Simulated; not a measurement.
# Layer-resolved density of states of 1T-VCl₂ under 2H-NbSSe

The density of states of 1T-VCl₂ under 2H-NbSSe, projected onto the atoms of each layer (PBE-D3(BJ), 18 × 18 k-points in the plane). Symbols along the top name the layers, the dashed line is the Fermi level. The brightest or darkest 1 % of values share one colour.

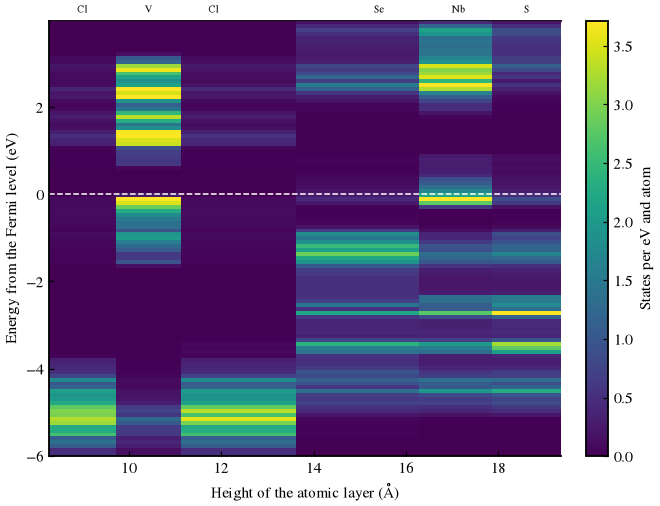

Within 1 eV of the Fermi level the V layer at 10.4 Å has the most states, 1.13 per eV and atom, and the Cl layers at 9.0 and 11.8 Å the fewest, 0.04. Only some of the empty bands were computed, so the map stops below the last of them and may lack states near its top. Both sheets share one cell in the plane, so at least one of them is strained.

Run time: 84 s on 4 threads of Arm Neoverse V1, shared host (SCF, bands and DOS, PBE-D3(BJ), spin-polarised, NbVSeSCl2, 6 atoms, k-mesh 18×18×1, cutoff 420 eV).
